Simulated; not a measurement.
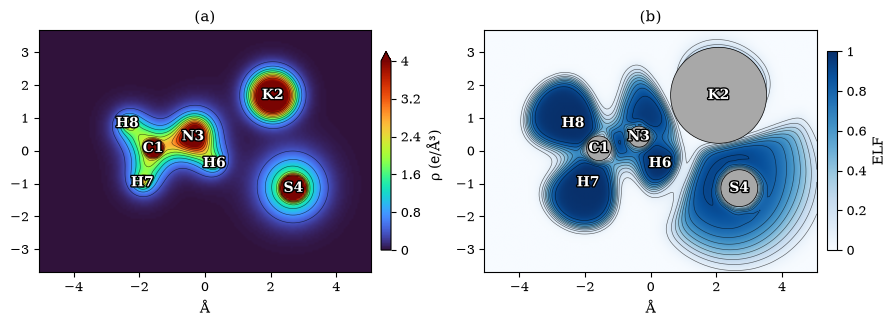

CH4KNS. (a) electron density; (b) ELF on the plane of atoms N3, K2 and H6. Grey discs cover the atomic cores in the ELF map.

Geometry: B3LYP/6-31G*.

These are results of isolated molecule in a Gaussian basis; Kohn-Sham density functional theory, functional PBE0, not measurements.

```xyz
8

C     0.1898    0.7363    3.3548
K    -2.2512    2.8915    1.0579
N    -0.5874    1.2911    2.5166
S    -1.8641    0.5299   -0.5826
H    -3.0104   -0.1629   -0.3804
H    -0.7699    0.6835    1.6938
H     0.6169   -0.2648    3.2204
H     0.4667    1.2633    4.2719
```

Q: Describe what can be read from this map.

A: The plane passes through C, K, N, S and H nuclei. C–N (1.27 Å): ρ at the midpoint is about 2.9 e/Å³; the ELF peaks at about 0.90 between the atoms (a short, multiple covalent bond). K–N (2.73 Å): ρ at the midpoint is about 0.12 e/Å³; the ELF is about 0.05 at the midpoint; an ionic contact with no shared pair. K–S (2.90 Å): ρ is about 0.19 e/Å³ halfway; the ELF peaks at about 0.90 in the valence shell of S, 0.9 Å from its nucleus, and is about 0.20 at the midpoint; a closed-shell, largely ionic contact. N–H (1.04 Å): ρ is about 2.9 e/Å³ halfway; the ELF climbs to about 1 towards the hydrogen, as it does in any bond to H (an ordinary covalent bond to hydrogen). C–H (1.09 Å): ρ is about 2 e/Å³ halfway; the ELF climbs to about 1 towards the hydrogen: a covalent bond by its length.

Timing: the run behind this (8 atoms in its input) needed 6.3 s of wall time on 2 threads of Arm Neoverse V1. Command: `dft run input.yaml --threads 2 --pin off --max-ram 4350MiB --events-out events.jsonl --progress --plain --runs-dir runs`. The host was shared, so the time is rough. The program was a development build.
